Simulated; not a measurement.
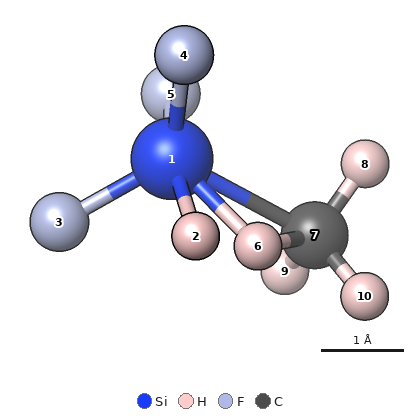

*The starting structure (ball-and-stick view, seen at a tilt; atoms are numbered from 1 in the order of the input).*

**Run report: CH5F3Si, molecular dynamics (part 1 of 3)**

CH5F3Si, computed with UHF/def2-SVP.

It belongs to a series of runs on one base structure; here: dynamics from the highest image of the converged band. Figures and captions count atoms from 1; the log counts them from 0 in places.

The input:
```yaml
crystal:
  periodic: [false, false, false]
  atoms:
    - { symbol: Si, position_ang: [-0.219744, -0.853002, -0.36065] }
    - { symbol: H, position_ang: [1.413081, -0.872256, -0.172746] }
    - { symbol: F, position_ang: [0.009696, -1.05529, -1.925206] }
    - { symbol: F, position_ang: [-0.29828, -2.072531, 0.662857] }
    - { symbol: F, position_ang: [-1.797441, -0.53689, -0.423498] }
    - { symbol: H, position_ang: [0.948282, 0.090704, 0.148086] }
    - { symbol: C, position_ang: [0.033423, 1.0702, 0.42349] }
    - { symbol: H, position_ang: [-0.621135, 1.004318, 1.291616] }
    - { symbol: H, position_ang: [-0.427208, 1.655526, -0.371171] }
    - { symbol: H, position_ang: [0.959426, 1.569222, 0.727221] }
magnetization:
  spin_polarized: true
basis:
  gaussian: { orbitals: def2-SVP }
hamiltonian:
  xc: hf
md:
  timestep: 0.5
  n_steps: 200
  ensemble: nve
  temperature: 300.0
  initial_velocities: maxwell_boltzmann
  seed: 8772
```

Run as:
```bash
dft run input.yaml --threads 2 --pin off --max-ram 3072MiB --backend cpu --events-out ev --progress --plain --runs-dir out
```

Log:
```
Engine: dft, x86_64-unknown-linux-gnu
Functional definition: HF
  exchange = exact_x
  correlation = 0
1017 factors; integrals over basis functions are off by at most 4.0e-4 eV
mean field evaluation 1: about -17077.1938 eV, gradient 3.0e1 eV
mean field evaluation 2: about -17077.2223 eV, gradient 3.0e1 eV
mean field evaluation 4: about -17080.6582 eV, gradient 2.0e0 eV
mean field evaluation 8: about -17080.6916 eV, gradient 1.5e-1 eV
mean field -17080.69187520 eV, -627.7038487048 hartree, gradient 1.0e-5 eV, S^2 0.000000; 0 other end points of the search recorded, 0 dependent functions left out
the calculation of the forces begins
reference -17080.69187520 eV, -627.7038487048 hartree; 26, 26 occupied and 73, 73 virtual orbitals, 1017 factors
md step     0: t =     0.00 fs  T =   300.0 K  F+E_penalty+E_count = -17080.69187520 eV  E_kin = 0.310224 eV  conserved = -17080.38165120 eV  (39 SCF iters)
these checks for a lower state are left out or cut short: starts, cluster_reference, orbital_swaps, neighbouring_geometries, increment
1017 factors; integrals over basis functions are off by at most 4.0e-4 eV
mean field evaluation 16: about -17080.6845 eV, gradient 1.9e-4 eV
mean field -17080.68445255 eV, -627.7035759273 hartree, gradient 2.1e-5 eV, S^2 0.000000; 0 other end points of the search recorded, 0 dependent functions left out
the calculation of the forces begins
reference -17080.68445255 eV, -627.7035759273 hartree; 26, 26 occupied and 73, 73 virtual orbitals, 1017 factors
md step     1: t =     0.50 fs  T =   292.9 K  F+E_penalty+E_count = -17080.68445255 eV  E_kin = 0.302914 eV  conserved = -17080.38153877 eV  (38 SCF iters)
[... from here on the SCF iterations and repeated set-up lines of each step are left out, up to the last step ...]
md step     2: t =     1.00 fs  T =   273.5 K  F+E_penalty+E_count = -17080.66400147 eV  E_kin = 0.282775 eV  conserved = -17080.38122695 eV  (39 SCF iters)
md step     3: t =     1.50 fs  T =   246.2 K  F+E_penalty+E_count = -17080.63539954 eV  E_kin = 0.254594 eV  conserved = -17080.38080536 eV  (40 SCF iters)
md step     4: t =     2.00 fs  T =   217.4 K  F+E_penalty+E_count = -17080.60520506 eV  E_kin = 0.224790 eV  conserved = -17080.38041513 eV  (38 SCF iters)
md step     5: t =     2.50 fs  T =   192.7 K  F+E_penalty+E_count = -17080.57947459 eV  E_kin = 0.199286 eV  conserved = -17080.38018889 eV  (40 SCF iters)
md step     6: t =     3.00 fs  T =   175.6 K  F+E_penalty+E_count = -17080.56174017 eV  E_kin = 0.181558 eV  conserved = -17080.38018222 eV  (37 SCF iters)
md step     7: t =     3.50 fs  T =   166.1 K  F+E_penalty+E_count = -17080.55215700 eV  E_kin = 0.171810 eV  conserved = -17080.38034688 eV  (38 SCF iters)
md step     8: t =     4.00 fs  T =   162.1 K  F+E_penalty+E_count = -17080.54821667 eV  E_kin = 0.167650 eV  conserved = -17080.38056625 eV  (39 SCF iters)
md step     9: t =     4.50 fs  T =   160.3 K  F+E_penalty+E_count = -17080.54651288 eV  E_kin = 0.165789 eV  conserved = -17080.38072427 eV  (37 SCF iters)
md step    10: t =     5.00 fs  T =   158.4 K  F+E_penalty+E_count = -17080.54454046 eV  E_kin = 0.163783 eV  conserved = -17080.38075781 eV  (39 SCF iters)
md step    11: t =     5.50 fs  T =   155.7 K  F+E_penalty+E_count = -17080.54170949 eV  E_kin = 0.161038 eV  conserved = -17080.38067158 eV  (37 SCF iters)
md step    12: t =     6.00 fs  T =   153.6 K  F+E_penalty+E_count = -17080.53933541 eV  E_kin = 0.158819 eV  conserved = -17080.38051688 eV  (37 SCF iters)
md step    13: t =     6.50 fs  T =   154.3 K  F+E_penalty+E_count = -17080.53987809 eV  E_kin = 0.159516 eV  conserved = -17080.38036213 eV  (38 SCF iters)
md step    14: t =     7.00 fs  T =   160.1 K  F+E_penalty+E_count = -17080.54587835 eV  E_kin = 0.165608 eV  conserved = -17080.38027067 eV  (38 SCF iters)
md step    15: t =     7.50 fs  T =   172.8 K  F+E_penalty+E_count = -17080.55896595 eV  E_kin = 0.178682 eV  conserved = -17080.38028434 eV  (38 SCF iters)
md step    16: t =     8.00 fs  T =   192.2 K  F+E_penalty+E_count = -17080.57917819 eV  E_kin = 0.198758 eV  conserved = -17080.38042001 eV  (39 SCF iters)
md step    17: t =     8.50 fs  T =   216.6 K  F+E_penalty+E_count = -17080.60469033 eV  E_kin = 0.224024 eV  conserved = -17080.38066608 eV  (38 SCF iters)
md step    18: t =     9.00 fs  T =   242.8 K  F+E_penalty+E_count = -17080.63201280 eV  E_kin = 0.251033 eV  conserved = -17080.38097998 eV  (38 SCF iters)
md step    19: t =     9.50 fs  T =   266.3 K  F+E_penalty+E_count = -17080.65668238 eV  E_kin = 0.275394 eV  conserved = -17080.38128852 eV  (38 SCF iters)
md step    20: t =    10.00 fs  T =   283.3 K  F+E_penalty+E_count = -17080.67442424 eV  E_kin = 0.292928 eV  conserved = -17080.38149653 eV  (40 SCF iters)
md step    21: t =    10.50 fs  T =   291.2 K  F+E_penalty+E_count = -17080.68263028 eV  E_kin = 0.301121 eV  conserved = -17080.38150956 eV  (37 SCF iters)
md step    22: t =    11.00 fs  T =   290.6 K  F+E_penalty+E_count = -17080.68177191 eV  E_kin = 0.300497 eV  conserved = -17080.38127484 eV  (37 SCF iters)
md step    23: t =    11.50 fs  T =   285.6 K  F+E_penalty+E_count = -17080.67611803 eV  E_kin = 0.295291 eV  conserved = -17080.38082744 eV  (37 SCF iters)
md step    24: t =    12.00 fs  T =   283.1 K  F+E_penalty+E_count = -17080.67309507 eV  E_kin = 0.292788 eV  conserved = -17080.38030684 eV  (37 SCF iters)
md step    25: t =    12.50 fs  T =   291.2 K  F+E_penalty+E_count = -17080.68107751 eV  E_kin = 0.301162 eV  conserved = -17080.37991573 eV  (35 SCF iters)
md step    26: t =    13.00 fs  T =   315.7 K  F+E_penalty+E_count = -17080.70628739 eV  E_kin = 0.326465 eV  conserved = -17080.37982258 eV  (37 SCF iters)
md step    27: t =    13.50 fs  T =   358.0 K  F+E_penalty+E_count = -17080.75027318 eV  E_kin = 0.370210 eV  conserved = -17080.38006333 eV  (36 SCF iters)
md step    28: t =    14.00 fs  T =   414.7 K  F+E_penalty+E_count = -17080.80937389 eV  E_kin = 0.428850 eV  conserved = -17080.38052406 eV  (37 SCF iters)
md step    29: t =    14.50 fs  T =   479.1 K  F+E_penalty+E_count = -17080.87644494 eV  E_kin = 0.495434 eV  conserved = -17080.38101125 eV  (36 SCF iters)
md step    30: t =    15.00 fs  T =   543.9 K  F+E_penalty+E_count = -17080.94380933 eV  E_kin = 0.562453 eV  conserved = -17080.38135667 eV  (37 SCF iters)
md step    31: t =    15.50 fs  T =   603.8 K  F+E_penalty+E_count = -17081.00588466 eV  E_kin = 0.624402 eV  conserved = -17080.38148231 eV  (37 SCF iters)
md step    32: t =    16.00 fs  T =   656.7 K  F+E_penalty+E_count = -17081.06047127 eV  E_kin = 0.679069 eV  conserved = -17080.38140229 eV  (38 SCF iters)
md step    33: t =    16.50 fs  T =   703.5 K  F+E_penalty+E_count = -17081.10861202 eV  E_kin = 0.727425 eV  conserved = -17080.38118685 eV  (37 SCF iters)
md step    34: t =    17.00 fs  T =   747.2 K  F+E_penalty+E_count = -17081.15354070 eV  E_kin = 0.772619 eV  conserved = -17080.38092138 eV  (37 SCF iters)
md step    35: t =    17.50 fs  T =   791.7 K  F+E_penalty+E_count = -17081.19933657 eV  E_kin = 0.818655 eV  conserved = -17080.38068173 eV  (37 SCF iters)
md step    36: t =    18.00 fs  T =   840.5 K  F+E_penalty+E_count = -17081.24969154 eV  E_kin = 0.869166 eV  conserved = -17080.38052589 eV  (39 SCF iters)
md step    37: t =    18.50 fs  T =   895.9 K  F+E_penalty+E_count = -17081.30696346 eV  E_kin = 0.926473 eV  conserved = -17080.38049090 eV  (39 SCF iters)
md step    38: t =    19.00 fs  T =   958.3 K  F+E_penalty+E_count = -17081.37157959 eV  E_kin = 0.990989 eV  conserved = -17080.38059010 eV  (38 SCF iters)
md step    39: t =    19.50 fs  T =  1026.1 K  F+E_penalty+E_count = -17081.44184855 eV  E_kin = 1.061041 eV  conserved = -17080.38080733 eV  (38 SCF iters)
md step    40: t =    20.00 fs  T =  1095.8 K  F+E_penalty+E_count = -17081.51427379 eV  E_kin = 1.133186 eV  conserved = -17080.38108757 eV  (38 SCF iters)
md step    41: t =    20.50 fs  T =  1163.5 K  F+E_penalty+E_count = -17081.58446557 eV  E_kin = 1.203126 eV  conserved = -17080.38133988 eV  (39 SCF iters)
md step    42: t =    21.00 fs  T =  1225.4 K  F+E_penalty+E_count = -17081.64861118 eV  E_kin = 1.267160 eV  conserved = -17080.38145118 eV  (40 SCF iters)
md step    43: t =    21.50 fs  T =  1280.3 K  F+E_penalty+E_count = -17081.70522727 eV  E_kin = 1.323900 eV  conserved = -17080.38132719 eV  (37 SCF iters)
md step    44: t =    22.00 fs  T =  1330.3 K  F+E_penalty+E_count = -17081.75656409 eV  E_kin = 1.375618 eV  conserved = -17080.38094651 eV  (38 SCF iters)
md step    45: t =    22.50 fs  T =  1381.3 K  F+E_penalty+E_count = -17081.80882388 eV  E_kin = 1.428416 eV  conserved = -17080.38040794 eV  (38 SCF iters)
md step    46: t =    23.00 fs  T =  1441.5 K  F+E_penalty+E_count = -17081.87053599 eV  E_kin = 1.490611 eV  conserved = -17080.37992519 eV  (37 SCF iters)
md step    47: t =    23.50 fs  T =  1517.8 K  F+E_penalty+E_count = -17081.94923497 eV  E_kin = 1.569491 eV  conserved = -17080.37974361 eV  (37 SCF iters)
md step    48: t =    24.00 fs  T =  1612.8 K  F+E_penalty+E_count = -17082.04773583 eV  E_kin = 1.667730 eV  conserved = -17080.38000625 eV  (37 SCF iters)
md step    49: t =    24.50 fs  T =  1722.6 K  F+E_penalty+E_count = -17082.16199983 eV  E_kin = 1.781342 eV  conserved = -17080.38065782 eV  (38 SCF iters)
md step    50: t =    25.00 fs  T =  1837.9 K  F+E_penalty+E_count = -17082.28200328 eV  E_kin = 1.900541 eV  conserved = -17080.38146204 eV  (38 SCF iters)
md step    51: t =    25.50 fs  T =  1946.9 K  F+E_penalty+E_count = -17082.39533078 eV  E_kin = 2.013202 eV  conserved = -17080.38212904 eV  (37 SCF iters)
md step    52: t =    26.00 fs  T =  2039.7 K  F+E_penalty+E_count = -17082.49163843 eV  E_kin = 2.109190 eV  conserved = -17080.38244878 eV  (37 SCF iters)
md step    53: t =    26.50 fs  T =  2111.6 K  F+E_penalty+E_count = -17082.56593260 eV  E_kin = 2.183573 eV  conserved = -17080.38235973 eV  (38 SCF iters)
md step    54: t =    27.00 fs  T =  2163.9 K  F+E_penalty+E_count = -17082.61959864 eV  E_kin = 2.237665 eV  conserved = -17080.38193350 eV  (36 SCF iters)
md step    55: t =    27.50 fs  T =  2202.9 K  F+E_penalty+E_count = -17082.65933065 eV  E_kin = 2.278007 eV  conserved = -17080.38132363 eV  (36 SCF iters)
md step    56: t =    28.00 fs  T =  2237.7 K  F+E_penalty+E_count = -17082.69472633 eV  E_kin = 2.314012 eV  conserved = -17080.38071452 eV  (37 SCF iters)
md step    57: t =    28.50 fs  T =  2277.5 K  F+E_penalty+E_count = -17082.73536500 eV  E_kin = 2.355084 eV  conserved = -17080.38028066 eV  (37 SCF iters)
md step    58: t =    29.00 fs  T =  2328.5 K  F+E_penalty+E_count = -17082.78805410 eV  E_kin = 2.407906 eV  conserved = -17080.38014813 eV  (38 SCF iters)
md step    59: t =    29.50 fs  T =  2392.9 K  F+E_penalty+E_count = -17082.85485580 eV  E_kin = 2.474493 eV  conserved = -17080.38036263 eV  (37 SCF iters)
md step    60: t =    30.00 fs  T =  2467.4 K  F+E_penalty+E_count = -17082.93240894 eV  E_kin = 2.551541 eV  conserved = -17080.38086830 eV  (37 SCF iters)
md step    61: t =    30.50 fs  T =  2544.6 K  F+E_penalty+E_count = -17083.01283582 eV  E_kin = 2.631322 eV  conserved = -17080.38151366 eV  (37 SCF iters)
md step    62: t =    31.00 fs  T =  2614.9 K  F+E_penalty+E_count = -17083.08611310 eV  E_kin = 2.704023 eV  conserved = -17080.38208993 eV  (37 SCF iters)
md step    63: t =    31.50 fs  T =  2669.9 K  F+E_penalty+E_count = -17083.14332029 eV  E_kin = 2.760930 eV  conserved = -17080.38239027 eV  (36 SCF iters)
md step    64: t =    32.00 fs  T =  2705.3 K  F+E_penalty+E_count = -17083.17981561 eV  E_kin = 2.797530 eV  conserved = -17080.38228529 eV  (37 SCF iters)
md step    65: t =    32.50 fs  T =  2722.6 K  F+E_penalty+E_count = -17083.19717766 eV  E_kin = 2.815385 eV  conserved = -17080.38179229 eV  (36 SCF iters)
md step    66: t =    33.00 fs  T =  2728.8 K  F+E_penalty+E_count = -17083.20288444 eV  E_kin = 2.821785 eV  conserved = -17080.38109960 eV  (35 SCF iters)
md step    67: t =    33.50 fs  T =  2733.8 K  F+E_penalty+E_count = -17083.20742849 eV  E_kin = 2.826926 eV  conserved = -17080.38050204 eV  (36 SCF iters)
md step    68: t =    34.00 fs  T =  2746.0 K  F+E_penalty+E_count = -17083.21988811 eV  E_kin = 2.839633 eV  conserved = -17080.38025482 eV  (37 SCF iters)
md step    69: t =    34.50 fs  T =  2769.3 K  F+E_penalty+E_count = -17083.24413033 eV  E_kin = 2.863697 eV  conserved = -17080.38043327 eV  (37 SCF iters)
md step    70: t =    35.00 fs  T =  2801.3 K  F+E_penalty+E_count = -17083.27768190 eV  E_kin = 2.896779 eV  conserved = -17080.38090323 eV  (37 SCF iters)
md step    71: t =    35.50 fs  T =  2835.6 K  F+E_penalty+E_count = -17083.31367209 eV  E_kin = 2.932246 eV  conserved = -17080.38142622 eV  (38 SCF iters)
md step    72: t =    36.00 fs  T =  2864.9 K  F+E_penalty+E_count = -17083.34438033 eV  E_kin = 2.962584 eV  conserved = -17080.38179617 eV  (37 SCF iters)
md step    73: t =    36.50 fs  T =  2884.1 K  F+E_penalty+E_count = -17083.36436122 eV  E_kin = 2.982440 eV  conserved = -17080.38192105 eV  (37 SCF iters)
md step    74: t =    37.00 fs  T =  2891.5 K  F+E_penalty+E_count = -17083.37190515 eV  E_kin = 2.990084 eV  conserved = -17080.38182109 eV  (37 SCF iters)
md step    75: t =    37.50 fs  T =  2888.8 K  F+E_penalty+E_count = -17083.36878451 eV  E_kin = 2.987202 eV  conserved = -17080.38158224 eV  (37 SCF iters)
md step    76: t =    38.00 fs  T =  2879.5 K  F+E_penalty+E_count = -17083.35894742 eV  E_kin = 2.977639 eV  conserved = -17080.38130793 eV  (38 SCF iters)
md step    77: t =    38.50 fs  T =  2868.1 K  F+E_penalty+E_count = -17083.34692069 eV  E_kin = 2.965841 eV  conserved = -17080.38107961 eV  (38 SCF iters)
md step    78: t =    39.00 fs  T =  2858.1 K  F+E_penalty+E_count = -17083.33649313 eV  E_kin = 2.955548 eV  conserved = -17080.38094467 eV  (38 SCF iters)
md step    79: t =    39.50 fs  T =  2851.8 K  F+E_penalty+E_count = -17083.32993495 eV  E_kin = 2.949022 eV  conserved = -17080.38091278 eV  (38 SCF iters)
md step    80: t =    40.00 fs  T =  2849.7 K  F+E_penalty+E_count = -17083.32779542 eV  E_kin = 2.946828 eV  conserved = -17080.38096695 eV  (38 SCF iters)
md step    81: t =    40.50 fs  T =  2850.9 K  F+E_penalty+E_count = -17083.32914426 eV  E_kin = 2.948068 eV  conserved = -17080.38107648 eV  (38 SCF iters)
md step    82: t =    41.00 fs  T =  2853.6 K  F+E_penalty+E_count = -17083.33206934 eV  E_kin = 2.950865 eV  conserved = -17080.38120482 eV  (37 SCF iters)
md step    83: t =    41.50 fs  T =  2855.7 K  F+E_penalty+E_count = -17083.33429855 eV  E_kin = 2.952989 eV  conserved = -17080.38130968 eV  (36 SCF iters)
md step    84: t =    42.00 fs  T =  2855.3 K  F+E_penalty+E_count = -17083.33392998 eV  E_kin = 2.952592 eV  conserved = -17080.38133831 eV  (37 SCF iters)
md step    85: t =    42.50 fs  T =  2851.9 K  F+E_penalty+E_count = -17083.33030091 eV  E_kin = 2.949066 eV  conserved = -17080.38123483 eV  (36 SCF iters)
md step    86: t =    43.00 fs  T =  2846.8 K  F+E_penalty+E_count = -17083.32483542 eV  E_kin = 2.943861 eV  conserved = -17080.38097467 eV  (37 SCF iters)
md step    87: t =    43.50 fs  T =  2843.8 K  F+E_penalty+E_count = -17083.32134027 eV  E_kin = 2.940726 eV  conserved = -17080.38061474 eV  (36 SCF iters)
md step    88: t =    44.00 fs  T =  2847.7 K  F+E_penalty+E_count = -17083.32506606 eV  E_kin = 2.944763 eV  conserved = -17080.38030349 eV  (37 SCF iters)
md step    89: t =    44.50 fs  T =  2862.6 K  F+E_penalty+E_count = -17083.34042142 eV  E_kin = 2.960201 eV  conserved = -17080.38022053 eV  (35 SCF iters)
md step    90: t =    45.00 fs  T =  2889.4 K  F+E_penalty+E_count = -17083.36831576 eV  E_kin = 2.987857 eV  conserved = -17080.38045829 eV  (37 SCF iters)
md step    91: t =    45.50 fs  T =  2924.2 K  F+E_penalty+E_count = -17083.40484149 eV  E_kin = 3.023897 eV  conserved = -17080.38094437 eV  (37 SCF iters)
md step    92: t =    46.00 fs  T =  2960.1 K  F+E_penalty+E_count = -17083.44240514 eV  E_kin = 3.060930 eV  conserved = -17080.38147481 eV  (38 SCF iters)
md step    93: t =    46.50 fs  T =  2989.1 K  F+E_penalty+E_count = -17083.47282117 eV  E_kin = 3.090993 eV  conserved = -17080.38182783 eV  (37 SCF iters)
md step    94: t =    47.00 fs  T =  3006.3 K  F+E_penalty+E_count = -17083.49067353 eV  E_kin = 3.108797 eV  conserved = -17080.38187701 eV  (37 SCF iters)
md step    95: t =    47.50 fs  T =  3011.1 K  F+E_penalty+E_count = -17083.49530200 eV  E_kin = 3.113678 eV  conserved = -17080.38162407 eV  (37 SCF iters)
md step    96: t =    48.00 fs  T =  3007.2 K  F+E_penalty+E_count = -17083.49082508 eV  E_kin = 3.109657 eV  conserved = -17080.38116805 eV  (38 SCF iters)
md step    97: t =    48.50 fs  T =  3001.7 K  F+E_penalty+E_count = -17083.48460495 eV  E_kin = 3.103952 eV  conserved = -17080.38065289 eV  (37 SCF iters)
md step    98: t =    49.00 fs  T =  3002.4 K  F+E_penalty+E_count = -17083.48498138 eV  E_kin = 3.104765 eV  conserved = -17080.38021646 eV  (37 SCF iters)
md step    99: t =    49.50 fs  T =  3016.3 K  F+E_penalty+E_count = -17083.49904438 eV  E_kin = 3.119080 eV  conserved = -17080.37996440 eV  (38 SCF iters)
md step   100: t =    50.00 fs  T =  3047.1 K  F+E_penalty+E_count = -17083.53091399 eV  E_kin = 3.150960 eV  conserved = -17080.37995440 eV  (39 SCF iters)
md step   101: t =    50.50 fs  T =  3095.1 K  F+E_penalty+E_count = -17083.58077346 eV  E_kin = 3.200577 eV  conserved = -17080.38019693 eV  (37 SCF iters)
md step   102: t =    51.00 fs  T =  3156.5 K  F+E_penalty+E_count = -17083.64472764 eV  E_kin = 3.264082 eV  conserved = -17080.38064521 eV  (37 SCF iters)
md step   103: t =    51.50 fs  T =  3224.5 K  F+E_penalty+E_count = -17083.71554834 eV  E_kin = 3.334346 eV  conserved = -17080.38120284 eV  (37 SCF iters)
md step   104: t =    52.00 fs  T =  3290.4 K  F+E_penalty+E_count = -17083.78425463 eV  E_kin = 3.402527 eV  conserved = -17080.38172773 eV  (38 SCF iters)
md step   105: t =    52.50 fs  T =  3346.3 K  F+E_penalty+E_count = -17083.84238055 eV  E_kin = 3.460322 eV  conserved = -17080.38205892 eV  (38 SCF iters)
md step   106: t =    53.00 fs  T =  3387.0 K  F+E_penalty+E_count = -17083.88449221 eV  E_kin = 3.502427 eV  conserved = -17080.38206563 eV  (37 SCF iters)
md step   107: t =    53.50 fs  T =  3412.2 K  F+E_penalty+E_count = -17083.91018315 eV  E_kin = 3.528472 eV  conserved = -17080.38171112 eV  (37 SCF iters)
```

Timing: the run behind this (10 atoms in its input) took 2.3 min (wall time) on 2 threads of Intel Xeon 6975P-C (Granite Rapids), with a peak memory of 0.26 GiB. The host was shared, so the time is rough. The program was a development build.
